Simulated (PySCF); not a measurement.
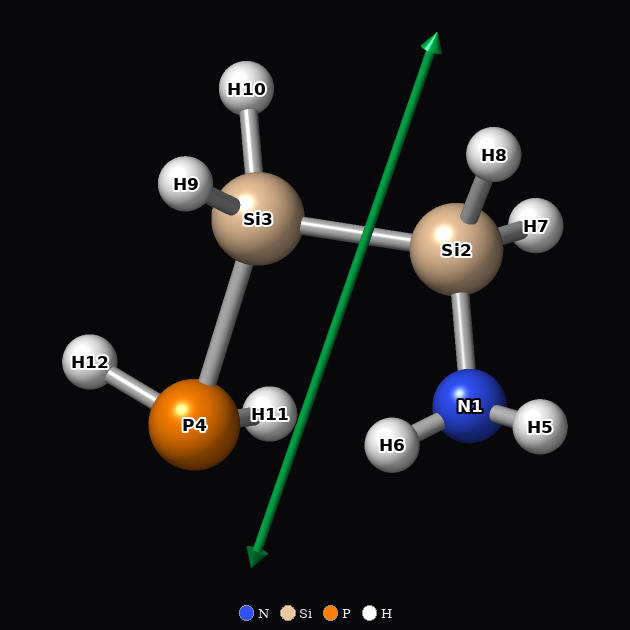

The double arrow shows the direction of the transition dipole to excited singlet state 4 (its length means nothing). Geometry: a frame of a GFN2-xTB molecular-dynamics simulation, not a minimum. Method: TDDFT PBE0/def2-SVPD, vertical, gas phase, core orbitals frozen in the response (PySCF 2.14.0).

### How is the transition polarised?

Nearly parallel to the Si3–P4 bond.

### Where does the transition lie, and how strong is it?

6.15 eV (202 nm), oscillator strength 0.074, mainly HOMO → LUMO+1 (weight 0.52); transition dipole 1.78 D.

Cost: the TDDFT PBE0/def2-SVPD run behind this (12 atoms in its input) took 33 s of wall time on one thread (processor not recorded).
